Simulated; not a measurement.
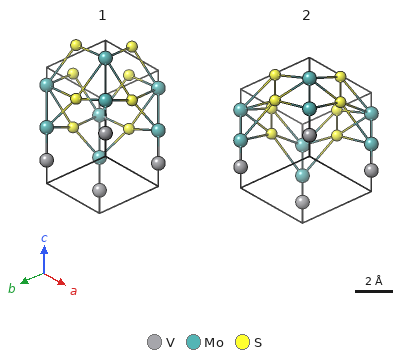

Two geometries of a crystal of VMo₂S₄ (a generated structure, set up in P4mm) (coarse preliminary run), drawn at one scale. One is the start of a relaxation, the other its converged end. The picture is a ball-and-stick view of the cell of the calculation, seen from a free direction.

The calculation used DFT PBE, scalar-relativistic, plane waves, PAW. (plane-wave cutoff 420 eV; k-point mesh 4 × 4 × 4; occupations gaussian; smearing width 0.1 eV; collinear spin; cell and atoms relaxed; force threshold 0.04 eV/Å; at most 70 steps)

Which of the two is the end point?

Answer. Structure 1 is the relaxed one. After 14 accepted moves (16 points after the start) the energy has fallen by 2206 meV per atom. Largest force component: 20 eV/Å at the start, 0.024 eV/Å at the end. Pressure: 35.37 GPa at the start and 0.08 GPa at the end. The SCF was repeated twice at an unchanged geometry on a basis and grid sized afresh for the cell, which shifted the energy by 1.8 meV per atom at most. The largest moves relative to the cell, 0.85 Å, are those of S atoms. By element the largest moves are S 0.85 Å, Mo 0.43 Å, V 0.10 Å. Cell: a = b 5.112 → 4.367 Å (−14.6 %), c 6.341 → 7.444 Å (+17.4 %). Volume −14.3 %. Among the contacts that change: S–S 1.631 → 3.447 Å, Mo–Mo 1.957 → 2.717 Å, Mo–S 2.995 → 2.388 Å, S–V 2.939 → 2.369 Å. Bonds break: S–S (1.63 → 3.45 Å). Among the angles between lasting bonds that change: Mo–S–Mo 162.4° → 102.6°, Mo–S–Mo 128.4° → 104.3°, Mo–S–Mo 117.2° → 132.2°. The space group stays P4mm (No. 99). The program noted that the starting moments weren't kept. The run may lie on a higher electronic state than the lowest, so the end point isn't shown to be the ground-state structure. The run took 6.6 min on 1 thread of Intel(R) Xeon(R) 6975P-C (Granite Rapids) (shared host), peak memory 0.84 GiB.
